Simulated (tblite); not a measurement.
**Run report: C$_{6}$H$_{9}$OSi (charge −1), saddle-point search**

System: C$_{6}$H$_{9}$OSi, charge −1, SMILES CC#C[C@@H]1C[C@H]1O[SiH2-].
Method: GFN2-xTB saddle search (eigenvector following) and harmonic vibrations, gas phase (tblite 0.8.0).

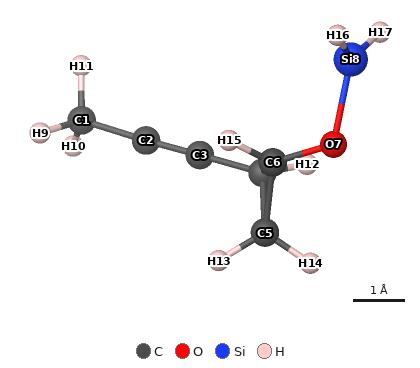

Fig. 1: The starting structure (ball-and-stick view, seen at a tilt; atoms are numbered from 1 in the order of the input).

### The input
```
{"job": {"xc": "GFN2-xTB", "basis": "xTB", "kind": "saddle"}, "charge": -1, "multiplicity": 1}
C     -3.034064     1.497830     1.096420
C     -1.964839     0.834380     0.369402
C     -1.053488     0.317153    -0.221509
C      0.026928    -0.318560    -0.891967
C      0.159321    -1.827403    -0.816062
C      1.152101    -0.975183    -0.089695
O      2.408890    -0.951128    -0.545536
Si     3.413905     0.357603    -0.069692
H     -3.295050     0.925420     1.988809
H     -3.927975     1.597412     0.475404
H     -2.714745     2.494696     1.406884
H      0.329613     0.150882    -1.821489
H     -0.591176    -2.375961    -0.262383
H      0.520578    -2.326581    -1.704557
H      1.037176    -0.887673     0.995381
H      4.201108     0.048226     1.046685
H      3.331717     1.438885    -0.956095
```

The first line tells a small driver script what to run in tblite; the rest is the geometry in Å.

Hardware: 1 CPU thread, shared host.

Run as:
```bash
OMP_NUM_THREADS=1 python <driver script> task.json out
```

### Log
```
step      E/eV     max force
  0    -633.21264   0.0532
  1    -633.21705   0.0584
  2    -633.21758   0.0204
  3    -633.21730   0.0845
  4    -633.21767   0.0114
  5    -633.21753   0.0619
  6    -633.21770   0.0037
  7    -633.08566   1.5041
  8    -633.21101   0.3911
  9    -633.21735   0.0771
 10    -633.21760   0.0129
 11    -633.21764   0.0051
 12    -633.21766   0.0044
 13    -633.21767   0.0037
lowest wavenumbers (cm-1): -717.8 29.0 41.4 67.1 103.0 134.4
```

### Trajectory as extended XYZ (Å, eV, eV/Å), 12 frames, from step=0 to step=13
```
17
Properties=species:S:1:pos:R:3:forces:R:3 step=0 energy=-633.21264
C    -3.0341    1.4978    1.0964    0.0100  -0.0010  -0.0010
C    -1.9648    0.8344    0.3694    0.0310   0.0010   0.0020
C    -1.0535    0.3172   -0.2215   -0.0100   0.0060   0.0000
C     0.0269   -0.3186   -0.8920    0.0020  -0.0030   0.0050
C     0.1593   -1.8274   -0.8161   -0.0030  -0.0040   0.0050
C     1.1521   -0.9752   -0.0897   -0.0010   0.0120  -0.0050
O     2.4089   -0.9511   -0.5455   -0.0040   0.0530   0.0020
Si    3.4139    0.3576   -0.0697    0.0290   0.0220  -0.0070
H    -3.2951    0.9254    1.9888    0.0120  -0.0120  -0.0070
H    -3.9280    1.5974    0.4754    0.0230  -0.0170  -0.0210
H    -2.7147    2.4947    1.4069    0.0030   0.0010  -0.0020
H     0.3296    0.1509   -1.8215    0.0060  -0.0100   0.0080
H    -0.5912   -2.3760   -0.2624   -0.0020   0.0080   0.0250
H     0.5206   -2.3266   -1.7046   -0.0470  -0.0130  -0.0070
H     1.0372   -0.8877    0.9954   -0.0210  -0.0400  -0.0060
H     4.2011    0.0482    1.0467   -0.0230  -0.0170   0.0090
H     3.3317    1.4389   -0.9561   -0.0050   0.0150  -0.0020
17
Properties=species:S:1:pos:R:3:forces:R:3 step=1 energy=-633.21705
C    -3.0252    1.5012    1.0952    0.0030   0.0000   0.0000
C    -1.9569    0.8378    0.3687    0.0270  -0.0090  -0.0100
C    -1.0610    0.3101   -0.2359   -0.0180   0.0110   0.0090
C     0.0113   -0.3328   -0.9097    0.0070  -0.0100   0.0020
C     0.1585   -1.8390   -0.8057   -0.0010  -0.0020   0.0050
C     1.1570   -0.9616   -0.1149   -0.0060  -0.0030  -0.0190
O     2.4062   -0.9118   -0.5887   -0.0020   0.0400   0.0190
Si    3.4149    0.3718   -0.0479    0.0260   0.0110   0.0040
H    -3.2827    0.9292    1.9888    0.0030  -0.0040  -0.0020
H    -3.9182    1.5939    0.4721    0.0070  -0.0050  -0.0060
H    -2.7092    2.5002    1.4020    0.0010   0.0000  -0.0010
H     0.2971    0.1174   -1.8544   -0.0020  -0.0100   0.0140
H    -0.5725   -2.3770   -0.2146    0.0180   0.0170  -0.0090
H     0.4898   -2.3583   -1.6947   -0.0200   0.0030   0.0150
H     1.0534   -0.8685    0.9705   -0.0070  -0.0120  -0.0080
H     4.2039   -0.0130    1.0465   -0.0380   0.0110  -0.0430
H     3.3335    1.5002   -0.8771    0.0010  -0.0380   0.0310
17
Properties=species:S:1:pos:R:3:forces:R:3 step=2 energy=-633.21758
C    -3.0200    1.5009    1.0969   -0.0020   0.0010   0.0020
C    -1.9519    0.8391    0.3693    0.0160  -0.0090  -0.0090
C    -1.0630    0.3078   -0.2420   -0.0140   0.0080   0.0090
C     0.0066   -0.3379   -0.9162    0.0030  -0.0050   0.0000
C     0.1585   -1.8428   -0.8022    0.0010  -0.0010   0.0010
C     1.1571   -0.9570   -0.1221   -0.0030  -0.0030  -0.0080
O     2.4051   -0.8990   -0.5970   -0.0020   0.0050   0.0040
Si    3.4127    0.3794   -0.0440   -0.0020  -0.0090   0.0020
H    -3.2916    0.9152    1.9775    0.0010   0.0040  -0.0050
H    -3.9051    1.6121    0.4655    0.0030   0.0000   0.0020
H    -2.6975    2.4913    1.4242   -0.0020  -0.0040  -0.0020
H     0.2881    0.1052   -1.8652   -0.0020  -0.0040   0.0070
H    -0.5663   -2.3762   -0.1998    0.0110   0.0090  -0.0090
H     0.4800   -2.3695   -1.6901   -0.0040   0.0050   0.0110
H     1.0538   -0.8626    0.9631   -0.0010   0.0000  -0.0010
H     4.1876   -0.0119    1.0555    0.0000  -0.0030  -0.0010
H     3.3460    1.5058   -0.8734   -0.0010   0.0070  -0.0040
17
Properties=species:S:1:pos:R:3:forces:R:3 step=3 energy=-633.21730
C    -3.0238    1.5025    1.0924   -0.0220   0.0130   0.0150
C    -1.9574    0.8372    0.3656   -0.0230   0.0130   0.0140
C    -1.0716    0.3019   -0.2460    0.0190  -0.0110  -0.0120
C    -0.0032   -0.3454   -0.9203    0.0100  -0.0100   0.0010
C     0.1620   -1.8475   -0.7876    0.0060   0.0200   0.0090
C     1.1599   -0.9448   -0.1281   -0.0120  -0.0050  -0.0120
O     2.4022   -0.8802   -0.6169   -0.0030   0.0110   0.0090
Si    3.4217    0.3796   -0.0432    0.0340   0.0330   0.0100
H    -3.3266    0.8965    1.9504    0.0080   0.0300  -0.0350
H    -3.8941    1.6535    0.4465    0.0350  -0.0040   0.0320
H    -2.6842    2.4760    1.4557   -0.0200  -0.0400  -0.0130
H     0.2660    0.0865   -1.8783   -0.0020  -0.0060   0.0110
H    -0.5524   -2.3782   -0.1715    0.0000   0.0030   0.0010
H     0.4788   -2.3835   -1.6709    0.0040  -0.0020  -0.0060
H     1.0658   -0.8372    0.9566   -0.0020  -0.0010  -0.0100
H     4.2215   -0.0562    1.0251   -0.0410   0.0280  -0.0600
H     3.3355    1.5393   -0.8296    0.0060  -0.0700   0.0470
17
Properties=species:S:1:pos:R:3:forces:R:3 step=4 energy=-633.21767
C    -3.0234    1.5007    1.0951    0.0050  -0.0030  -0.0030
C    -1.9554    0.8383    0.3680    0.0000   0.0000   0.0000
C    -1.0675    0.3060   -0.2435    0.0010   0.0000   0.0000
C     0.0019   -0.3399   -0.9180    0.0000   0.0000   0.0000
C     0.1600   -1.8432   -0.7957    0.0000  -0.0010   0.0010
C     1.1583   -0.9500   -0.1253   -0.0010   0.0000   0.0000
O     2.4035   -0.8897   -0.6066    0.0020   0.0010   0.0000
Si    3.4197    0.3771   -0.0437   -0.0030  -0.0030  -0.0020
H    -3.3049    0.9092    1.9681   -0.0020  -0.0070   0.0080
H    -3.9033    1.6240    0.4594   -0.0080   0.0010  -0.0080
H    -2.6966    2.4855    1.4336    0.0040   0.0090   0.0030
H     0.2773    0.0981   -1.8709    0.0000   0.0000   0.0010
H    -0.5597   -2.3752   -0.1868    0.0010   0.0010  -0.0010
H     0.4793   -2.3742   -1.6814    0.0000   0.0000   0.0010
H     1.0592   -0.8495    0.9596    0.0000   0.0000   0.0010
H     4.2032   -0.0343    1.0422    0.0020  -0.0030   0.0020
H     3.3484    1.5171   -0.8540   -0.0010   0.0050  -0.0030
17
Properties=species:S:1:pos:R:3:forces:R:3 step=5 energy=-633.21753
C    -3.0299    1.5010    1.0906   -0.0280   0.0130   0.0210
C    -1.9595    0.8379    0.3676   -0.0120   0.0050   0.0070
C    -1.0707    0.3043   -0.2414    0.0080  -0.0040  -0.0040
C    -0.0014   -0.3424   -0.9151   -0.0030   0.0030   0.0000
C     0.1623   -1.8442   -0.7837   -0.0010  -0.0050  -0.0020
C     1.1614   -0.9435   -0.1250    0.0040   0.0010   0.0040
O     2.4029   -0.8815   -0.6160   -0.0060  -0.0090  -0.0040
Si    3.4279    0.3755   -0.0501    0.0080   0.0090   0.0050
H    -3.3464    0.8865    1.9381    0.0140   0.0390  -0.0460
H    -3.8920    1.6648    0.4363    0.0430  -0.0050   0.0400
H    -2.6885    2.4683    1.4693   -0.0240  -0.0480  -0.0160
H     0.2681    0.0897   -1.8724    0.0010   0.0020  -0.0040
H    -0.5524   -2.3739   -0.1671   -0.0020  -0.0030   0.0010
H     0.4782   -2.3804   -1.6676    0.0000   0.0000   0.0000
H     1.0690   -0.8364    0.9597    0.0010   0.0000  -0.0010
H     4.2321   -0.0575    1.0124   -0.0040   0.0030  -0.0040
H     3.3389    1.5319   -0.8358    0.0020  -0.0030   0.0040
17
Properties=species:S:1:pos:R:3:forces:R:3 step=7 energy=-633.08566
C    -3.0253    1.4993    1.0963   -0.5820   0.3670   0.4450
C    -1.9564    0.8390    0.3685   -0.1390   0.0830   0.0910
C    -1.0684    0.3082   -0.2442    0.0400  -0.0250  -0.0280
C     0.0013   -0.3351   -0.9204   -0.0100   0.0070  -0.0020
C     0.1593   -1.8390   -0.8043    0.0020  -0.0010   0.0030
C     1.1578   -0.9487   -0.1304    0.0110  -0.0080   0.0010
O     2.4026   -0.8857   -0.6128   -0.0080   0.0020   0.0020
Si    3.4231    0.3709   -0.0355    0.0020   0.0020   0.0010
H    -3.0691    1.0767    2.1604   -0.0830   0.6600  -1.3490
H    -4.0264    1.3156    0.5678    1.1990   0.3330   0.8010
H    -2.8122    2.6234    1.1393   -0.4300  -1.4220   0.0370
H     0.2770    0.1065   -1.8717    0.0000  -0.0010   0.0020
H    -0.5604   -2.3733   -0.1974    0.0010   0.0020  -0.0010
H     0.4783   -2.3665   -1.6923    0.0000   0.0020   0.0010
H     1.0594   -0.8527    0.9549    0.0000   0.0010  -0.0010
H     4.2141   -0.0611    1.0371   -0.0020   0.0000  -0.0020
H     3.3462    1.5259   -0.8244    0.0000  -0.0020   0.0010
17
Properties=species:S:1:pos:R:3:forces:R:3 step=8 energy=-633.21101
C    -3.0281    1.5006    1.0974    0.2850  -0.1670  -0.2000
C    -1.9581    0.8391    0.3681   -0.0130   0.0080   0.0100
C    -1.0698    0.3080   -0.2437    0.0070  -0.0040  -0.0050
C    -0.0001   -0.3353   -0.9203   -0.0030   0.0020   0.0000
C     0.1592   -1.8389   -0.8026    0.0000   0.0000   0.0000
C     1.1577   -0.9468   -0.1309    0.0020  -0.0010   0.0000
O     2.4018   -0.8833   -0.6151   -0.0010   0.0010   0.0000
Si    3.4243    0.3702   -0.0349    0.0010   0.0010   0.0000
H    -3.0823    1.1129    2.1037   -0.0140  -0.1450   0.3630
H    -3.9791    1.3365    0.6099   -0.3350  -0.0630  -0.1810
H    -2.8411    2.5634    1.1463    0.0720   0.3700   0.0120
H     0.2739    0.1052   -1.8725    0.0000   0.0000   0.0000
H    -0.5594   -2.3730   -0.1942    0.0000   0.0000   0.0000
H     0.4776   -2.3672   -1.6902    0.0000   0.0000   0.0000
H     1.0606   -0.8498    0.9543    0.0000   0.0000   0.0000
H     4.2206   -0.0688    1.0309   -0.0010   0.0000  -0.0010
H     3.3431    1.5307   -0.8151    0.0000  -0.0010   0.0010
17
Properties=species:S:1:pos:R:3:forces:R:3 step=9 energy=-633.21735
C    -3.0294    1.4997    1.0928   -0.0580   0.0300   0.0410
C    -1.9613    0.8386    0.3656    0.0030  -0.0020  -0.0020
C    -1.0734    0.3063   -0.2461   -0.0020   0.0010   0.0010
C    -0.0043   -0.3373   -0.9228    0.0020  -0.0020   0.0000
C     0.1612   -1.8397   -0.7967    0.0000   0.0010   0.0000
C     1.1596   -0.9403   -0.1346   -0.0010  -0.0010  -0.0020
O     2.4007   -0.8735   -0.6259    0.0010   0.0030   0.0030
Si    3.4323    0.3663   -0.0324    0.0080   0.0070   0.0040
H    -3.0873    1.1089    2.1129    0.0030   0.0270  -0.0690
H    -3.9940    1.3350    0.6006    0.0650   0.0110   0.0330
H    -2.8425    2.5762    1.1434   -0.0120  -0.0670  -0.0030
H     0.2642    0.0983   -1.8789    0.0000  -0.0010   0.0010
H    -0.5527   -2.3725   -0.1818    0.0010   0.0010  -0.0010
H     0.4772   -2.3721   -1.6828    0.0000   0.0000   0.0000
H     1.0670   -0.8372    0.9503    0.0000   0.0000  -0.0010
H     4.2439   -0.0992    1.0113   -0.0130   0.0080  -0.0160
H     3.3397    1.5459   -0.7837    0.0030  -0.0180   0.0100
17
Properties=species:S:1:pos:R:3:forces:R:3 step=10 energy=-633.21760
C    -3.0321    1.4991    1.0933    0.0110  -0.0030  -0.0060
C    -1.9632    0.8381    0.3660   -0.0010   0.0010   0.0010
C    -1.0750    0.3066   -0.2459    0.0010   0.0000   0.0000
C    -0.0057   -0.3365   -0.9230    0.0000   0.0000   0.0000
C     0.1614   -1.8385   -0.7952    0.0000   0.0010   0.0000
C     1.1599   -0.9373   -0.1357   -0.0010   0.0000   0.0000
O     2.4002   -0.8706   -0.6288    0.0000   0.0010   0.0010
Si    3.4359    0.3645   -0.0329   -0.0020  -0.0020  -0.0010
H    -3.0895    1.1088    2.1108    0.0000  -0.0050   0.0110
H    -3.9938    1.3342    0.6015   -0.0100  -0.0020  -0.0060
H    -2.8452    2.5731    1.1436    0.0020   0.0090   0.0000
H     0.2608    0.0979   -1.8802    0.0000   0.0000   0.0010
H    -0.5511   -2.3713   -0.1787    0.0000   0.0000  -0.0010
H     0.4768   -2.3718   -1.6810    0.0000   0.0000   0.0000
H     1.0686   -0.8330    0.9492    0.0000   0.0000   0.0000
H     4.2435   -0.1039    1.0115    0.0000   0.0000   0.0010
H     3.3495    1.5442   -0.7831    0.0000   0.0010  -0.0020
17
Properties=species:S:1:pos:R:3:forces:R:3 step=11 energy=-633.21764
C    -3.0294    1.4997    1.0938   -0.0020   0.0030   0.0020
C    -1.9608    0.8385    0.3665    0.0000   0.0000   0.0000
C    -1.0730    0.3065   -0.2454    0.0000   0.0000   0.0000
C    -0.0037   -0.3368   -0.9222    0.0000   0.0000   0.0000
C     0.1610   -1.8394   -0.7979    0.0000   0.0000   0.0000
C     1.1593   -0.9413   -0.1341    0.0000   0.0000   0.0000
O     2.4009   -0.8750   -0.6240    0.0000   0.0000   0.0000
Si    3.4312    0.3669   -0.0331   -0.0020  -0.0020  -0.0010
H    -3.0868    1.1095    2.1118    0.0000   0.0020  -0.0030
H    -3.9917    1.3350    0.6021    0.0030   0.0010   0.0020
H    -2.8422    2.5742    1.1440   -0.0010  -0.0050   0.0000
H     0.2656    0.0998   -1.8776    0.0000   0.0000   0.0000
H    -0.5536   -2.3727   -0.1843    0.0000   0.0000   0.0000
H     0.4775   -2.3708   -1.6844    0.0000   0.0000   0.0000
H     1.0659   -0.8395    0.9509    0.0000   0.0000   0.0000
H     4.2378   -0.0925    1.0159    0.0010  -0.0010   0.0030
H     3.3430    1.5415   -0.7909    0.0000   0.0030  -0.0030
17
Properties=species:S:1:pos:R:3:forces:R:3 step=13 energy=-633.21767
C    -3.0269    1.4994    1.0954   -0.0010   0.0010   0.0010
C    -1.9578    0.8386    0.3684    0.0000   0.0000   0.0000
C    -1.0697    0.3072   -0.2435    0.0000   0.0000   0.0000
C    -0.0002   -0.3363   -0.9200    0.0000   0.0000   0.0000
C     0.1601   -1.8397   -0.8006    0.0000   0.0000   0.0000
C     1.1588   -0.9465   -0.1308    0.0000   0.0000   0.0000
O     2.4023   -0.8826   -0.6163    0.0000   0.0000   0.0000
Si    3.4255    0.3707   -0.0371    0.0000   0.0010   0.0000
H    -3.0940    1.0988    2.1088    0.0000   0.0010  -0.0030
H    -3.9867    1.3465    0.5952    0.0030   0.0010   0.0020
H    -2.8327    2.5719    1.1583   -0.0010  -0.0030   0.0000
H     0.2731    0.1033   -1.8728    0.0000   0.0000   0.0000
H    -0.5577   -2.3734   -0.1910    0.0000   0.0000   0.0000
H     0.4780   -2.3688   -1.6880    0.0000   0.0000   0.0000
H     1.0625   -0.8482    0.9544    0.0000   0.0000   0.0000
H     4.2224   -0.0683    1.0282   -0.0010   0.0000  -0.0010
H     3.3439    1.5310   -0.8177    0.0000  -0.0010   0.0010
```

### Results in brief

```tsv
quantity	value
outcome	converged
total energy	−633.2177 eV
point group	C1
wall time	4.8 s
peak memory	0.2 GiB
```

Hardware used: one thread of Arm Neoverse V2. The machine was shared with other jobs.
